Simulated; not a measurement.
# Run report: BSiH₄ClOF₂, nudged elastic band (part 2 of 2)

BSiH₄ClOF₂; RKS B3LYP-D4/def2-SVP. It belongs to a series of runs on one base structure; here: band between the two ends.

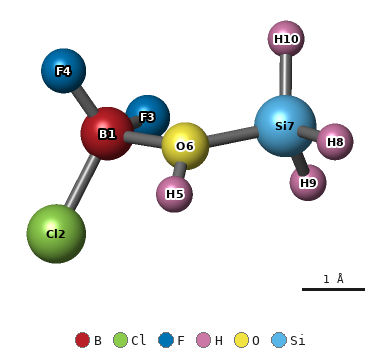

The input geometry (ball-and-stick view, seen at a tilt; atoms are numbered from 1 in the order of the input).

The last band as extended XYZ, continued:
```
10
Properties=species:S:1:pos:R:3:forces:R:3 image=7 energy=-28616.99242
B    -1.3785    0.3706    0.1121   -0.0072   0.0103  -0.0034
Cl   -0.8025   -2.8176   -0.0247    0.0288  -0.0060  -0.0123
F    -1.6635    0.7513   -1.1280   -0.0088   0.0149   0.0119
F    -2.3781    0.0990    0.9310   -0.0027  -0.0043  -0.0125
H    -0.3434   -1.9761    0.8417   -0.0026  -0.0013   0.0192
O    -0.1044    0.2900    0.5480   -0.0055   0.0067   0.0028
Si    1.3589    0.7298   -0.1828    0.0057   0.0040   0.0013
H     2.4240    0.3157    0.7633   -0.0067  -0.0110  -0.0037
H     1.5135    0.0330   -1.4860   -0.0101  -0.0091   0.0033
H     1.3739    2.2044   -0.3746    0.0091  -0.0044  -0.0066
10
Properties=species:S:1:pos:R:3:forces:R:3 image=8 energy=-28617.00649
B    -1.4231    0.4220    0.1044   -0.0243  -0.0224  -0.0017
Cl   -0.5009   -2.7970   -0.0350    0.0163   0.0018  -0.0013
F    -1.7099    0.8466   -1.1208    0.0085   0.0142   0.0022
F    -2.4254    0.0762    0.8942    0.0055   0.0046   0.0002
H    -0.3422   -1.9555    0.9323   -0.0018   0.0028   0.0046
O    -0.1555    0.3501    0.5523    0.0025   0.0138  -0.0032
Si    1.3271    0.6935   -0.1920   -0.0029  -0.0021  -0.0010
H     2.3702    0.1808    0.7297   -0.0036  -0.0083  -0.0008
H     1.4076    0.0168   -1.5114   -0.0050  -0.0027   0.0003
H     1.4521    2.1664   -0.3538    0.0047  -0.0017   0.0006
10
Properties=species:S:1:pos:R:3:forces:R:3 image=9 energy=-28617.01216
B    -1.4671    0.4630    0.0863   -0.0070  -0.0234  -0.0157
Cl   -0.2480   -2.8269    0.0776    0.0056  -0.0025  -0.0016
F    -1.7389    0.9710   -1.1101    0.0005   0.0094   0.0056
F    -2.4780    0.0683    0.8406    0.0019   0.0114   0.0049
H    -0.2879   -1.8614    0.9362    0.0012   0.0069   0.0047
O    -0.2035    0.3430    0.5344   -0.0023   0.0007  -0.0003
Si    1.2936    0.6483   -0.2037    0.0039  -0.0003   0.0042
H     2.3111    0.0276    0.6785   -0.0017  -0.0032  -0.0012
H     1.3241    0.0476   -1.5609   -0.0023   0.0017  -0.0017
H     1.4945    2.1195   -0.2791    0.0002  -0.0007   0.0011
10
Properties=species:S:1:pos:R:3:forces:R:3 image=10 energy=-28617.01442
B    -1.4999    0.5061    0.0713   -0.0053  -0.0051  -0.0022
Cl   -0.0593   -2.8970    0.2462   -0.0021   0.0268   0.0172
F    -1.7498    1.1702   -1.0509   -0.0009  -0.0076   0.0178
F    -2.5233    0.0669    0.7815    0.0013   0.0110  -0.0101
H    -0.2318   -1.7928    0.9019    0.0015  -0.0257  -0.0177
O    -0.2403    0.2730    0.4885   -0.0042  -0.0032  -0.0012
Si    1.2665    0.6023   -0.2267    0.0111   0.0060  -0.0067
H     2.2703   -0.0839    0.6203   -0.0017   0.0015  -0.0011
H     1.2846    0.0822   -1.6170    0.0010   0.0002   0.0035
H     1.4830    2.0730   -0.2152   -0.0007  -0.0038   0.0006
```

The run was set up as follows.

Input:
```yaml
crystal:
  periodic: [false, false, false]
  atoms:
    - { symbol: B, position_ang: [-1.451092, -0.31959, 0.032343] }
    - { symbol: Cl, position_ang: [-1.768822, -2.118164, -0.198174] }
    - { symbol: F, position_ang: [-1.318053, 0.399967, -1.119258] }
    - { symbol: F, position_ang: [-2.186143, 0.269242, 0.991555] }
    - { symbol: H, position_ang: [0.33581, -1.211502, 0.902572] }
    - { symbol: O, position_ang: [0.116016, -0.312472, 0.607067] }
    - { symbol: Si, position_ang: [1.334892, 0.652575, -0.184967] }
    - { symbol: H, position_ang: [2.549498, 0.422567, 0.638073] }
    - { symbol: H, position_ang: [1.531592, 0.172101, -1.570649] }
    - { symbol: H, position_ang: [0.856302, 2.045376, -0.098562] }
basis:
  gaussian: { orbitals: def2-SVP }
hamiltonian:
  xc: b3lyp
  dispersion: d4
neb:
  order_check: false
  images: 9
  f_tol: 0.05
  max_iterations: 29
  final_atoms:
    - { symbol: B, position_ang: [-1.49990982, 0.50610281, 0.07131811] }
    - { symbol: Cl, position_ang: [-0.0593385, -2.89701327, 0.24620642] }
    - { symbol: F, position_ang: [-1.74979436, 1.17023531, -1.05091835] }
    - { symbol: F, position_ang: [-2.5233123, 0.0669296, 0.7815371] }
    - { symbol: H, position_ang: [-0.23183071, -1.79282805, 0.90194757] }
    - { symbol: O, position_ang: [-0.24029133, 0.27297829, 0.4885295] }
    - { symbol: Si, position_ang: [1.26652661, 0.60227777, -0.22671062] }
    - { symbol: H, position_ang: [2.2702942, -0.08385957, 0.62027352] }
    - { symbol: H, position_ang: [1.28462813, 0.08222866, -1.61702778] }
    - { symbol: H, position_ang: [1.4830281, 2.07304846, -0.21515547] }
  initial_path:
    images:
      - { positions_ang: [[-1.451092, -0.31959, 0.032343], [-1.768822, -2.118164, -0.198174], [-1.318053, 0.399967, -1.119258], [-2.186143, 0.269242, 0.991555], [0.33581, -1.211502, 0.902572], [0.116016, -0.312472, 0.607067], [1.334892, 0.652575, -0.184967], [2.549498, 0.422567, 0.638073], [1.531592, 0.172101, -1.570649], [0.856302, 2.045376, -0.098562]] }
      - { positions_ang: [[-1.46471545, -0.28549715, 0.02834283], [-1.69939894, -2.15640916, -0.11899746], [-1.39129936, 0.36283074, -1.14227886], [-2.19887972, 0.29166397, 0.98446518], [0.27660612, -1.25149892, 0.83484476], [0.12598719, -0.28006906, 0.57830325], [1.35404047, 0.66384025, -0.17738038], [2.54232791, 0.38793121, 0.65368879], [1.55228386, 0.20762607, -1.56631982], [0.90304793, 2.05968206, -0.07466829]] }
      - { positions_ang: [[-1.4783389, -0.2514043, 0.02434266], [-1.62997589, -2.19465432, -0.03982093], [-1.46454573, 0.32569448, -1.16529973], [-2.21161643, 0.31408593, 0.97737536], [0.21740224, -1.29149585, 0.76711751], [0.13595837, -0.24766613, 0.5495395], [1.37318895, 0.6751055, -0.16979376], [2.53515782, 0.35329541, 0.66930459], [1.57297571, 0.24315114, -1.56199064], [0.94979385, 2.07398812, -0.05077457]] }
      - { positions_ang: [[-1.49196234, -0.21731145, 0.02034248], [-1.56055283, -2.23289948, 0.03935561], [-1.53779209, 0.28855822, -1.18832059], [-2.22435315, 0.3365079, 0.97028555], [0.15819835, -1.33149277, 0.69939027], [0.14592956, -0.21526319, 0.52077575], [1.39233742, 0.68637075, -0.16220714], [2.52798774, 0.31865962, 0.68492038], [1.59366757, 0.27867622, -1.55766145], [0.99653978, 2.08829417, -0.02688086]] }
      - { positions_ang: [[-1.50558579, -0.1832186, 0.01634231], [-1.49112977, -2.27114463, 0.11853214], [-1.61103846, 0.25142196, -1.21134145], [-2.23708986, 0.35892986, 0.96319573], [0.09899447, -1.37148969, 0.63166303], [0.15590074, -0.18286025, 0.492012], [1.41148589, 0.697636, -0.15462052], [2.52081765, 0.28402383, 0.70053618], [1.61435942, 0.31420129, -1.55333227], [1.04328571, 2.10260023, -0.00298715]] }
      - { positions_ang: [[-1.51920924, -0.14912575, 0.01234214], [-1.42170671, -2.30938979, 0.19770868], [-1.68428482, 0.2142857, -1.23436231], [-2.24982658, 0.38135183, 0.95610591], [0.03979059, -1.41148661, 0.56393578], [0.16587193, -0.15045731, 0.46324825], [1.43063436, 0.70890125, -0.1470339], [2.51364756, 0.24938804, 0.71615197], [1.63505128, 0.34972636, -1.54900309], [1.09003164, 2.11690629, 0.02090657]] }
      - { positions_ang: [[-1.51534936, -0.01808004, 0.02413733], [-1.14923307, -2.42691449, 0.20740823], [-1.69738673, 0.40547562, -1.19767352], [-2.30452372, 0.31846738, 0.92119215], [-0.01453367, -1.4877549, 0.63153814], [0.08463928, -0.06577019, 0.4683045], [1.39781281, 0.68757655, -0.16296924], [2.46497689, 0.18273851, 0.69697628], [1.56496665, 0.29622682, -1.56260803], [1.16863093, 2.10813473, -0.02630584]] }
      - { positions_ang: [[-1.51148947, 0.11296567, 0.03593253], [-0.87675943, -2.54443918, 0.21710778], [-1.71048864, 0.59666555, -1.16098473], [-2.35922087, 0.25558294, 0.88627839], [-0.06885793, -1.56402319, 0.6991405], [0.00340662, 0.01891693, 0.47336075], [1.36499126, 0.66625186, -0.17890459], [2.41630622, 0.11608899, 0.67780059], [1.49488202, 0.24272728, -1.57621297], [1.24723022, 2.09936316, -0.07351825]] }
      - { positions_ang: [[-1.50762959, 0.24401138, 0.04772772], [-0.60428579, -2.66196388, 0.22680732], [-1.72359055, 0.78785547, -1.12429594], [-2.41391801, 0.19269849, 0.85136462], [-0.12318219, -1.64029147, 0.76674286], [-0.07782603, 0.10360405, 0.478417], [1.33216971, 0.64492716, -0.19483993], [2.36763554, 0.04943947, 0.6586249], [1.42479739, 0.18922774, -1.58981791], [1.32582951, 2.09059159, -0.12073066]] }
      - { positions_ang: [[-1.5037697, 0.3750571, 0.05952292], [-0.33181214, -2.77948857, 0.23650687], [-1.73669245, 0.97904539, -1.08760714], [-2.46861516, 0.12981404, 0.81645086], [-0.17750645, -1.71655976, 0.83434521], [-0.15905868, 0.18829117, 0.48347325], [1.29934816, 0.62360246, -0.21077528], [2.31896487, -0.01721005, 0.63944921], [1.35471276, 0.1357282, -1.60342284], [1.40442881, 2.08182003, -0.16794306]] }
      - { positions_ang: [[-1.49990982, 0.50610281, 0.07131811], [-0.0593385, -2.89701327, 0.24620642], [-1.74979436, 1.17023531, -1.05091835], [-2.5233123, 0.0669296, 0.7815371], [-0.23183071, -1.79282805, 0.90194757], [-0.24029133, 0.27297829, 0.4885295], [1.26652661, 0.60227777, -0.22671062], [2.2702942, -0.08385957, 0.62027352], [1.28462813, 0.08222866, -1.61702778], [1.4830281, 2.07304846, -0.21515547]] }
```

Command:
```bash
dft run input.yaml --threads 2 --pin off --max-ram 3072MiB --backend cpu --events-out ev --progress --plain --runs-dir out
```

Key numbers:

- outcome: converged
- highest image above the start: 0.637 eV
- highest image above the end: 0.931 eV
- hardware: 2 threads of Intel Xeon @ 2.50GHz (Skylake/Cascade Lake), 189 GiB of memory available, shared host
- wall time: 19 min (CPU time 36 min)
- peak memory: 0.28 GiB

Notes:

Whether the highest image is a saddle point, and of what order, was not checked.
